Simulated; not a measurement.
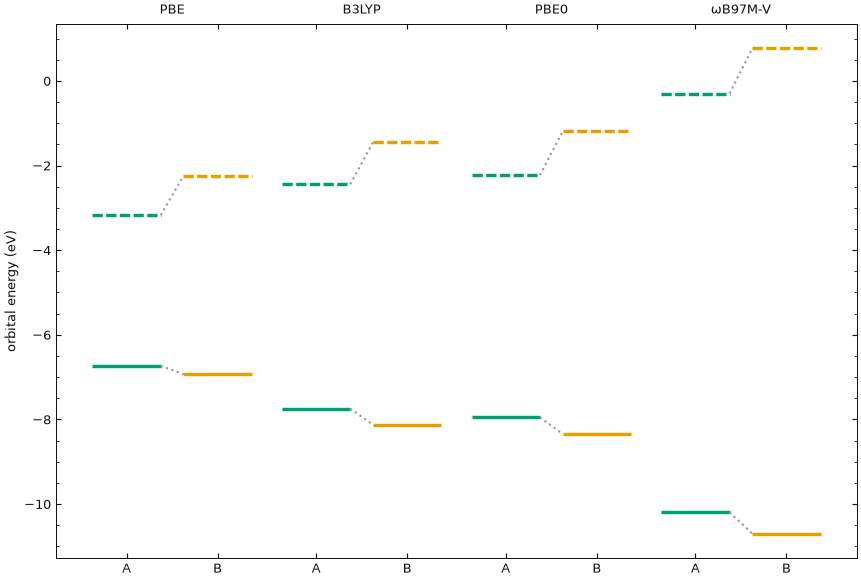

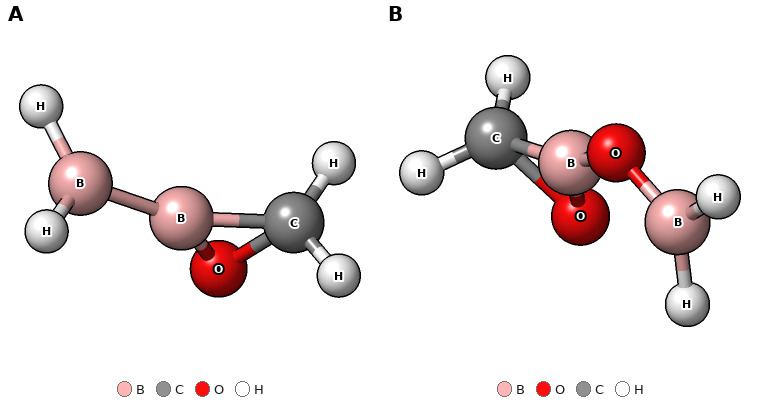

One change: A, CH₄B₂O (SMILES BB1CO1), becomes B, CH₄B₂O₂ (SMILES BOB1CO1). BH₂ on B is replaced by BH₂O (bound through O). HOMO (solid) and LUMO (dashed) computed in def2-TZVPP at PBE0-D4/def2-TZVP geometries, both minima by their frequencies, gas phase. Empty levels above zero depend strongly on the basis.

> What does the change do to HOMO and LUMO?

PBE: the HOMO falls by 0.19 eV, the LUMO rises by 0.93 eV, and the separation goes from 3.57 to 4.69 eV. B3LYP: the HOMO falls by 0.38 eV, the LUMO rises by 1.00 eV, and the separation goes from 5.30 to 6.68 eV. PBE0: the HOMO falls by 0.40 eV, the LUMO rises by 1.03 eV, and the separation goes from 5.73 to 7.15 eV. ωB97M-V: the HOMO falls by 0.50 eV, the LUMO rises by 1.07 eV, and the separation goes from 9.90 to 11.47 eV.

> Do the functionals agree on the effect?

They agree on the direction for both levels; the HOMO shift lies between −0.50 and −0.19 eV and the LUMO shift between 0.93 and 1.07 eV, while the separations themselves differ by up to 6.8 eV between functionals.

Known limits of this run: one conformer of each flexible molecule.
